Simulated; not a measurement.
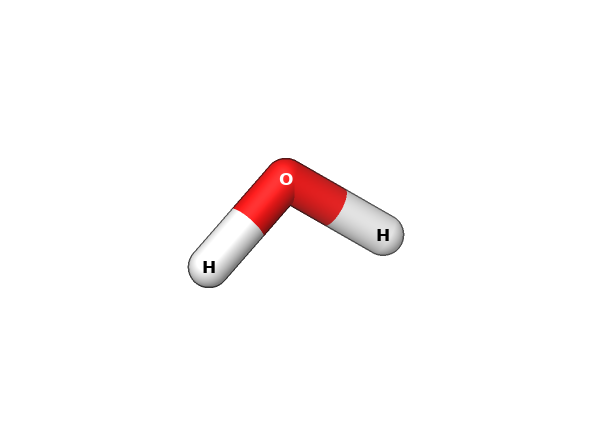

The picture shows a molecular structure as a stick model.

The computed structure is the end point of a PBE0-D4/def2-TZVP optimisation.

Q: Which formula does it have?

A: H₂O, 3 atoms: 2 hydrogen and 1 oxygen.

Q: Give the symmetry (Schoenflies symbol).

A: C2v.

Q: How many bonds of each kind are drawn?

A: 2 O–H. Sticks follow a distance rule.

The PBE0-D4/def2-TZVP relaxation behind this (3 atoms in its input) needed 0.6 s of wall time on 8 threads of AMD EPYC 7B13. The host was shared, and the program was a development build.
